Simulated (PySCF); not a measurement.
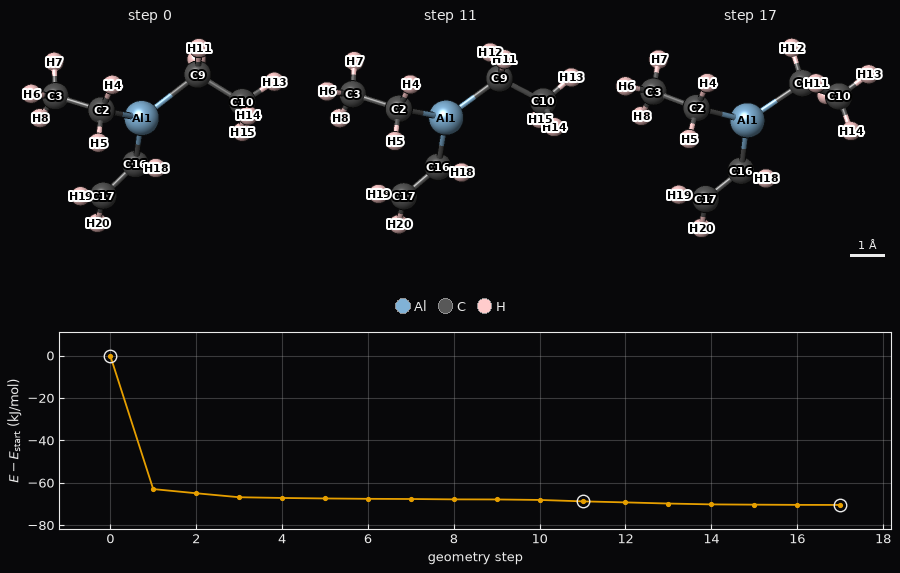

Frames of a relaxation of C6H13Al, marked on the history of the run. A ball-and-stick model, seen from a free direction.

The start comes from GFN2-xTB. Its atoms were then displaced at random by about 0.03 Å.

The calculation used PBE0-D3(BJ)/def2-SVP geometry optimisation, gas phase in PySCF 2.14.0, density-fitted response routines. 

> Describe the path.

After 17 geometry steps the energy has fallen by 70.4 kJ/mol. The largest move after the best rigid fit is that of H15, 1.50 Å. Largest moves by element: H 1.50 Å, C 0.62 Å, Al 0.31 Å. Among the contacts that change: Al1–C9 2.125 → 1.969 Å, C3–H8 1.027 → 1.103 Å, C2–H4 1.175 → 1.105 Å, C10–H13 1.161 → 1.103 Å. Bond angles that change, for instance: Al1–C2–H4 117.5° → 109.1°, C2–Al1–C16 124.5° → 117.5°, Al1–C9–C10 109.6° → 116.5°. Among other motions, groups turn about Al1–C9 by about 65°. From step 0 to 11: H15 moves most (0.67 Å), energy −68.7 kJ/mol. From step 11 to 17: H atoms move most (0.86 Å), energy −1.69 kJ/mol.

| step | E − E(0), kJ/mol |
| --- | --- |
| 0 | 0.00 |
| 1 | -62.94 |
| 2 | -64.90 |
| 3 | -66.78 |
| 4 | -67.12 |
| 5 | -67.36 |
| 6 | -67.54 |
| 7 | -67.62 |
| 8 | -67.79 |
| 9 | -67.83 |
| 10 | -68.06 |
| 11 | -68.73 |
| 12 | -69.21 |
| 13 | -69.76 |
| 14 | -70.16 |
| 15 | -70.29 |
| 16 | -70.39 |
| 17 | -70.42 |

Timing: the PBE0-D3(BJ)/def2-SVP geometry optimisation behind this (20 atoms in its input) needed 6.8 min of wall time on one thread of Arm Neoverse N1, with a peak memory of 0.65 GiB. The host was shared, so the time is rough.
